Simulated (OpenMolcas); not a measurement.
## Excited-state calculation, with input and output: C₅H₁₀O (part 1 of 4)

- system: C₅H₁₀O
- method: CASPT2/ANO-RCC-VDZP, DKH2 (OpenMolcas 26.06)

The geometry comes from this level: GFN2-xTB.

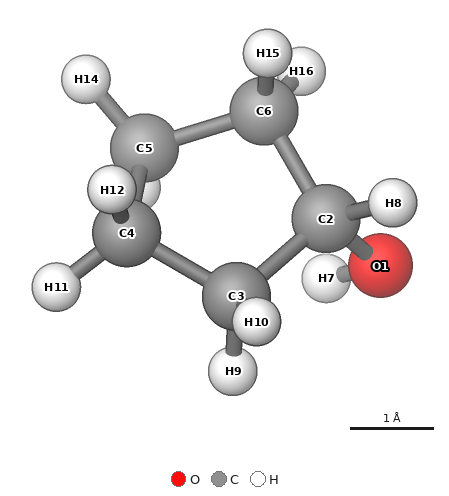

**Figure 1.** The structure (ball-and-stick view, seen at a tilt; atoms are numbered from 1 in the order of the input). Bond lengths as drawn: C–C 1.53 to 1.55 Å, C–H 1.09 Å, C–O 1.41 Å and H–O 0.96 Å.

### Input file
```
&GATEWAY
COORD
16
bohr
O      0.86288674     3.82327500     1.48092167
C      0.64953666     1.18969598     1.80967733
C      2.39936636    -0.30046645     0.00030236
C      0.67933764    -2.02852651    -1.56252005
C     -1.89651024    -0.73083268    -1.47727450
C     -2.03497047     0.21741299     1.24321302
H      0.35870781     4.22663704    -0.22311996
H      1.15881785     0.88866261     3.78763476
H      3.38589789     1.04335559    -1.21375219
H      3.82255690    -1.36827510     1.03129914
H      1.37350964    -2.28949769    -3.48248179
H      0.54189786    -3.88187541    -0.67081498
H     -1.93989835     0.85529004    -2.79804188
H     -3.44249518    -2.00293962    -1.95127450
H     -2.48742760    -1.34659994     2.50556897
H     -3.43123242     1.70466525     1.52066261
BASIS=ANO-RCC-VDZP
GROUP=NoSym
RICD
&SEWARD
&RASSCF
FILEORB=$CurrDir/step2.RasOrb
SPIN=1
NACTEL=2 0 0
INACTIVE=23
RAS2=2
CIROOT=3 3 1
ORBLISTING=Nothing
ORBAPPEAR=Compact
&CASPT2
MULTISTATE=all
IMAGINARY=0.2
&RASSI
NROFJOBIPHS=1 all
IPHNAMES
JOBMIX
EJOB
```

Command:
```bash
export MOLCAS_MEM=1860
pymolcas step3.input > step3.log
```

### What the program printed
```
--- Start Module: gateway ---

                                              &GATEWAY

                       available to each process: 1.9 GB of memory, 1 thread

++    Symmetry information:
      ---------------------

                    Character Table for C1

                             E
                    a        1  x, y, xy, Rz, z, xz, Ry, yz, Rx, I
--

++    Basis set information:
      ----------------------

      Basis set label: O.ANO-RCC...3S2P1D.

      Electronic valence basis set:
      ------------------
      Associated Effective Charge   8.000000 au
      Associated Actual Charge      8.000000 au
      Nuclear Model: Point charge

      Shell  nPrim  nBasis  Cartesian Spherical Contaminant
         s      14       3        X
         p       9       2        X
         d       4       1                 X

      Basis set label: C.ANO-RCC...3S2P1D.

      Electronic valence basis set:
      ------------------
      Associated Effective Charge   6.000000 au
      Associated Actual Charge      6.000000 au
      Nuclear Model: Point charge

      Shell  nPrim  nBasis  Cartesian Spherical Contaminant
         s      14       3        X
         p       9       2        X
         d       4       1                 X

      Basis set label: H.ANO-RCC...2S1P.

      Electronic valence basis set:
      ------------------
      Associated Effective Charge   1.000000 au
      Associated Actual Charge      1.000000 au
      Nuclear Model: Point charge

      Shell  nPrim  nBasis  Cartesian Spherical Contaminant
         s       8       2        X
         p       4       1        X
--

++    Molecular structure info:
      -------------------------

                    ************************************************
                    **** Cartesian Coordinates / bohr, angstrom ****
                    ************************************************

     Center  Label                x              y              z                     x              y              z
        1      O1               0.862887       3.823275       1.480922              0.456620       2.023190       0.783670
        2      C2               0.649537       1.189696       1.809677              0.343720       0.629560       0.957640
        3      C3               2.399366      -0.300466       0.000302              1.269690      -0.159000       0.000160
        4      C4               0.679338      -2.028527      -1.562520              0.359490      -1.073450      -0.826850
        5      C5              -1.896510      -0.730833      -1.477275             -1.003590      -0.386740      -0.781740
        6      C6              -2.034970       0.217413       1.243213             -1.076860       0.115050       0.657880
        7      H7               0.358708       4.226637      -0.223120              0.189820       2.236640      -0.118070
        8      H8               1.158818       0.888663       3.787635              0.613220       0.470260       2.004330
        9      H9               3.385898       1.043356      -1.213752              1.791740       0.552120      -0.642290
       10      H10              3.822557      -1.368275       1.031299              2.022810      -0.724060       0.545740
       11      H11              1.373510      -2.289498      -3.482482              0.726830      -1.211550      -1.842850
       12      H12              0.541898      -3.881875      -0.670815              0.286760      -2.054200      -0.354980
       13      H13             -1.939898       0.855290      -2.798042             -1.026550       0.452600      -1.480660
       14      H14             -3.442495      -2.002940      -1.951275             -1.821690      -1.059910      -1.032570
       15      H15             -2.487428      -1.346600       2.505569             -1.316290      -0.712590       1.325890
       16      H16             -3.431232       1.704665       1.520663             -1.815730       0.902070       0.804700

                    *************************************************
                    **** InterNuclear Distances / bohr, angstrom ****
                    *************************************************

     Atom centers         bohr        angstrom
    7 H7        1 O1      1.822267        0.964302
   10 H10       3 C3      2.056366        1.088182
   14 H14       5 C5      2.057426        1.088743
   11 H11       4 C4      2.058211        1.089159
   16 H16       6 C6      2.058748        1.089443
   15 H15       6 C6      2.060193        1.090207
   12 H12       4 C4      2.061293        1.090789
    9 H9        3 C3      2.062288        1.091316
   13 H13       5 C5      2.064484        1.092478
    8 H8        2 C2      2.064535        1.092505
    2 C2        1 O1      2.662581        1.408977
    6 C6        5 C5      2.884336        1.526325
    5 C5        4 C4      2.885527        1.526955
    4 C4        3 C3      2.896050        1.532524
    6 C6        2 C2      2.910807        1.540332
    3 C3        2 C2      2.925120        1.547907
   10 H10       9 H9      3.323686        1.758819
   12 H12      11 H11     3.336572        1.765638
   14 H14      13 H13     3.338306        1.766556
   16 H16      15 H15     3.342309        1.768674
    7 H7        2 C2      3.666041        1.939985
    8 H8        1 O1      3.744389        1.981445
   12 H12       5 C5      4.065130        2.151174
   15 H15       5 C5      4.073254        2.155473
    9 H9        2 C2      4.080467        2.159290
   13 H13       4 C4      4.086968        2.162730
   12 H12       3 C3      4.089875        2.164269
   13 H13       6 C6      4.092391        2.165600
   15 H15       2 C2      4.093606        2.166243
    9 H9        4 C4      4.108962        2.174369
   16 H16       2 C2      4.123275        2.181943
   10 H10       4 C4      4.128396        2.184653
   14 H14       6 C6      4.137130        2.189275
    8 H8        6 C6      4.138229        2.189857
   11 H11       3 C3      4.139857        2.190718
   14 H14       4 C4      4.140204        2.190902
   11 H11       5 C5      4.140450        2.191032
   10 H10       2 C2      4.149355        2.195744
   16 H16       5 C5      4.156278        2.199408
    8 H8        3 C3      4.158951        2.200822
   10 H10       8 H8      4.448220        2.353897
   15 H15       8 H8      4.464885        2.362715
   12 H12      10 H10     4.469687        2.365257
    9 H9        7 H7      4.503167        2.382973
    6 C6        4 C4      4.503760        2.383287
   11 H11       9 H9      4.506079        2.384515
    5 C5        3 C3      4.563223        2.414754
    5 C5        2 C2      4.579829        2.423541
   14 H14      12 H12     4.587523        2.427612
   15 H15      14 H14     4.605040        2.436882
   13 H13      11 H11     4.619180        2.444365
    9 H9        1 O1      4.621126        2.445395
    6 C6        1 O1      4.632097        2.451200
    6 C6        3 C3      4.634260        2.452345
    3 C3        1 O1      4.643086        2.457015
   16 H16      13 H13     4.647228        2.459207
    4 C4        2 C2      4.661498        2.466758
   16 H16       1 O1      4.788481        2.533955
   13 H13       7 H7      4.824914        2.553234
   16 H16       7 H7      4.874912        2.579692
    7 H7        6 C6      4.894252        2.589927
    7 H7        3 C3      4.970802        2.630435
   14 H14      11 H11     5.061681        2.678526
   15 H15      12 H12     5.068910        2.682352
   16 H16      14 H14     5.079450        2.687929
   16 H16       8 H8      5.183974        2.743241
   15 H15       4 C4      5.200267        2.751863
   12 H12       6 C6      5.206527        2.755175
   11 H11      10 H10     5.217346        2.760901
    8 H8        7 H7      5.279053        2.793555
   13 H13       3 C3      5.291098        2.799929
   13 H13       2 C2      5.296044        2.802546
    9 H9        8 H8      5.477014        2.898311
   13 H13       9 H9      5.559627        2.942028
    9 H9        5 C5      5.578622        2.952080
    7 H7        5 C5      5.588866        2.957500
   15 H15       3 C3      5.590305        2.958262
   12 H12       2 C2      5.646704        2.988107
--

            Nuclear Potential Energy            257.15328996 au

--- Stop Module: gateway /rc=_RC_ALL_IS_WELL_ ---

--- Start Module: seward ---

                                              &SEWARD

                       available to each process: 1.9 GB of memory, 1 thread

               SEWARD will generate:
                  Multipole Moment integrals up to order  2
                  Kinetic Energy integrals
                  Nuclear Attraction integrals (point charge)
                  One-Electron Hamiltonian integrals
                  Velocity integrals
                  Relativistic Douglas-Kroll-Hess integrals:
                    - Parametrization         : EXP
                    - DKH order of Hamiltonian: 2
                    - DKH order of Properties : 0
                         - multipole moment operators
                         - electric potential operators
                         - contact operators
                  Orbital angular momentum around (  0.1243   0.4546   0.2596 )
                  Velocity quadrupole around (  0.1243   0.4546   0.2596 )
                  Atomic mean-field integrals
                  RI decomposed two-electron repulsion integrals stored Cholesky style
                   - acCD auxiliary basis
                   - CD Threshold:   1.00E-04

                   Integrals are discarded if absolute value <: 1.00E-14
                   Integral cutoff threshold is set to       <: 1.00E-16

            Nuclear Potential Energy            257.15328996 au

      Basis set specifications :
      Symmetry species         a
      Basis functions          134

--- Stop Module: seward /rc=_RC_ALL_IS_WELL_ ---
--- Module seward spent 6 seconds ---

--- Start Module: rasscf ---

                                              &RASSCF

                       available to each process: 1.9 GB of memory, 1 thread

      Header of the ONEINT file:
      --------------------------

      OrdInt status: non-squared

      Cartesian coordinates in angstrom:
      -----------------------------------------------------
      No.  Label        X            Y            Z
      -----------------------------------------------------
       1   O1         0.45662000   2.02319000   0.78367000
       2   C2         0.34372000   0.62956000   0.95764000
       3   C3         1.26969000  -0.15900000   0.00016000
       4   C4         0.35949000  -1.07345000  -0.82685000
       5   C5        -1.00359000  -0.38674000  -0.78174000
       6   C6        -1.07686000   0.11505000   0.65788000
       7   H7         0.18982000   2.23664000  -0.11807000
       8   H8         0.61322000   0.47026000   2.00433000
       9   H9         1.79174000   0.55212000  -0.64229000
      10   H10        2.02281000  -0.72406000   0.54574000
      11   H11        0.72683000  -1.21155000  -1.84285000
      12   H12        0.28676000  -2.05420000  -0.35498000
      13   H13       -1.02655000   0.45260000  -1.48066000
      14   H14       -1.82169000  -1.05991000  -1.03257000
      15   H15       -1.31629000  -0.71259000   1.32589000
      16   H16       -1.81573000   0.90207000   0.80470000
      -----------------------------------------------------
      Nuclear repulsion energy =  257.15328996

++    Wave function specifications:
      -----------------------------

      Number of closed shell electrons          46
      Number of electrons in active shells       2
      Max number of holes in RAS1 space          0
      Max nr of electrons in RAS3 space          0
      Number of inactive orbitals               23
      Number of active orbitals                  2
      Number of secondary orbitals             109
      Spin quantum number                      0.0
      State symmetry                             1
--

++    Orbital specifications:
      -----------------------

      Symmetry species                           1
                                                 a
      Frozen orbitals                            0
      Inactive orbitals                         23
      Active orbitals                            2
      RAS1 orbitals                              0
      RAS2 orbitals                              2
      RAS3 orbitals                              0
      Secondary orbitals                       109
      Deleted orbitals                           0
      Number of basis functions                134
--

++    CI expansion specifications:
      ----------------------------

      Number of CSFs                             3
      Number of spin combinations                3
      Number of determinants                     4
      Number of root(s) required                 3
      Root chosen for geometry opt.              3
      CI roots used                              1     2     3
      weights                                0.333 0.333 0.333
      highest root included in the CI            3
      max. size of the explicit Hamiltonian      3
--

++    Optimization specifications:
      ----------------------------

      RASSCF algorithm: LK RI/DF
      Maximum number of macro iterations       200
      Maximum number of SX iterations          100
      Threshold for RASSCF energy            1.000E-08
      Threshold for max MO rotation          1.000E-01
      Threshold for max BLB element          1.000E-04
      Level shift parameter                  5.000E-01
      Make Quasi-Newton update
--

      The MO-coefficients are taken from the file:
      step2.RasOrb
      Title: RASSCF average (pseudo-natural) orbitals

      Total molecular charge    0.00

      ************************************************************************************************************************
      *                                            Wave function control section                                             *
      ************************************************************************************************************************

                                         RASSCF iterations: Energy and convergence statistics
                                         ----------------------------------------------------

          iter iter root      energy       change     param      element    value   shift minimum  type update hh:mm:ss
 Nr of preliminary CI iterations:   1
        1   1    3    0  -269.88932758    0.00E+00  -7.72E-06   25  30 1  5.28E-06   0.29   0.00    SX    NO    0:00:01
        2   1    3    0  -269.88932758   -8.56E-10  -5.96E-06   25  30 1  4.07E-06   0.29   0.00    SX    NO    0:00:00
        3   1    3    0  -269.88932758   -4.47E-10   4.98E-06   21  24 1 -3.55E-06   0.29   0.00    SX    NO    0:00:00
        4   1    3    0  -269.88932758   -2.94E-10   4.69E-06   21  24 1 -3.34E-06   0.29   0.00    SX    NO    0:00:00
      Convergence after  4 iterations
        5   1    3    0  -269.88932758   -2.23E-10   4.69E-06   21  24 1 -3.14E-06   0.29   0.00    SX    NO    0:00:00

      ************************************************************************************************************************
                                                      Wave function printout:
                       occupation of active orbitals, and spin coupling of open shells (u,d: Spin up or down)
      ************************************************************************************************************************

      Note: transformation to natural orbitals
      has been made, which may change the order of the CSFs.

      printout of CI-coefficients larger than  0.05 for root  1
      energy=    -270.204527
      conf/sym  11     Coeff  Weight
             1  20   0.84916 0.72108
             2  ud   0.50820 0.25827
             3  02   0.14370 0.02065

      printout of CI-coefficients larger than  0.05 for root  2
      energy=    -269.943759
      conf/sym  11     Coeff  Weight
             1  20  -0.50355 0.25357
             2  ud   0.69707 0.48591
             3  02   0.51041 0.26052

      printout of CI-coefficients larger than  0.05 for root  3
      energy=    -269.519697
      conf/sym  11     Coeff  Weight
             1  20   0.15923 0.02535
             2  ud  -0.50578 0.25582
             3  02   0.84784 0.71883

      Natural orbitals and occupation numbers for root  1
      sym 1:   1.999899   0.000101

      Natural orbitals and occupation numbers for root  2
      sym 1:   0.990301   1.009699

      Natural orbitals and occupation numbers for root  3
      sym 1:   0.000101   1.999899

      ************************************************************************************************************************
      *                                                    Final results                                                     *
      ************************************************************************************************************************

++    Final optimization conditions:
      ------------------------------

      Average CI energy                            -269.88932758
      RASSCF energy for state  3                   -269.51969692
      Super-CI energy                                -0.00000000
      RASSCF energy change                           -0.00000000
      Max change in MO coefficients              -6.683E-06
      Max non-diagonal density matrix element     4.690E-06
      Maximum BLB matrix element                 -3.140E-06
      (orbital pair  21,  24 in symmetry   1)
      Norm of electronic gradient            3.495E-01
--
```

The OpenMolcas run behind this (16 atoms in its input) needed 28 s on one thread of Arm Neoverse V1. The host was shared with other jobs, which can slow a run.
